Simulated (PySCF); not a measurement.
```json
{"atom": "C", "x (Å)": "2.4043", "y (Å)": "-0.5249", "z (Å)": "0.2049"}
{"atom": "C", "x (Å)": "1.1571", "y (Å)": "-0.9673", "z (Å)": "0.4116"}
{"atom": "Si", "x (Å)": "-0.3709", "y (Å)": "0.0750", "z (Å)": "0.4725"}
{"atom": "C", "x (Å)": "-0.3144", "y (Å)": "1.7803", "z (Å)": "-0.3669"}
{"atom": "C", "x (Å)": "-1.9715", "y (Å)": "-0.8693", "z (Å)": "0.0653"}
{"atom": "H", "x (Å)": "3.2604", "y (Å)": "-1.1775", "z (Å)": "0.2601"}
{"atom": "H", "x (Å)": "2.6091", "y (Å)": "0.5014", "z (Å)": "-0.0499"}
{"atom": "H", "x (Å)": "1.0346", "y (Å)": "-2.0117", "z (Å)": "0.6775"}
{"atom": "H", "x (Å)": "0.5576", "y (Å)": "2.3453", "z (Å)": "-0.0531"}
{"atom": "H", "x (Å)": "-1.1954", "y (Å)": "2.3695", "z (Å)": "-0.1283"}
{"atom": "H", "x (Å)": "-0.2698", "y (Å)": "1.6769", "z (Å)": "-1.4498"}
{"atom": "H", "x (Å)": "-2.0708", "y (Å)": "-1.0210", "z (Å)": "-1.0080"}
{"atom": "H", "x (Å)": "-1.9792", "y (Å)": "-1.8462", "z (Å)": "0.5384"}
{"atom": "H", "x (Å)": "-2.8518", "y (Å)": "-0.3309", "z (Å)": "0.4035"}
```

Geometry: GFN2-xTB.

The calculation used UKS B3LYP, pcH-1 on C H Si, non-relativistic, mean-field spin-orbit, GIAO (PySCF).

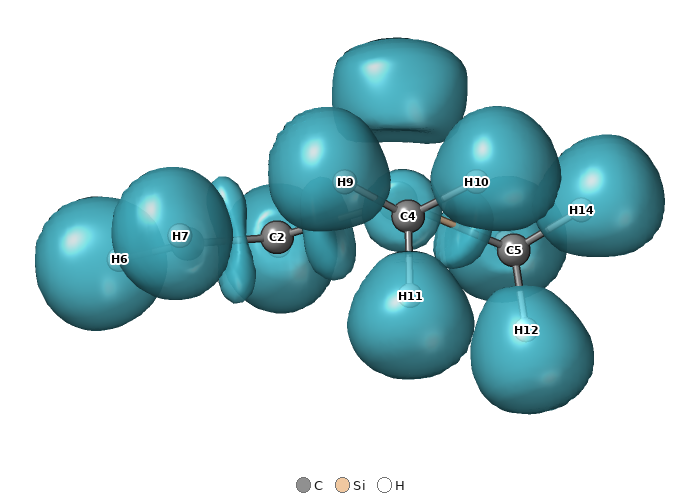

C4H9Si (doublet). Isosurface of the ELF at 0.85 (cyan), seen from one side. Only the valence region is drawn (cores and ρ < 0.01 e/Å³ removed).

Identify the bonds, lone pairs and shells in this picture.

Answer. At this value the surface marks out one region between bonded C–C atoms (shared pairs), three regions between bonded C–Si atoms (shared pairs), nine regions around hydrogen nuclei and one lobe on Si, pointing away from the bonds (non-bonding electrons).

Values along some short contacts:
C–C (1.34 Å): the ELF peaks at about 0.95 between the atoms; a short, multiple covalent bond. C–Si (1.85 Å): the ELF peaks at about 0.95 between the atoms: a shared electron pair.

Time and hardware: the PySCF run behind this (14 atoms in its input) took 45 s of wall time on one thread of Arm Neoverse V2, with a peak memory of 0.76 GiB. The host was shared with other jobs, which can slow a run.
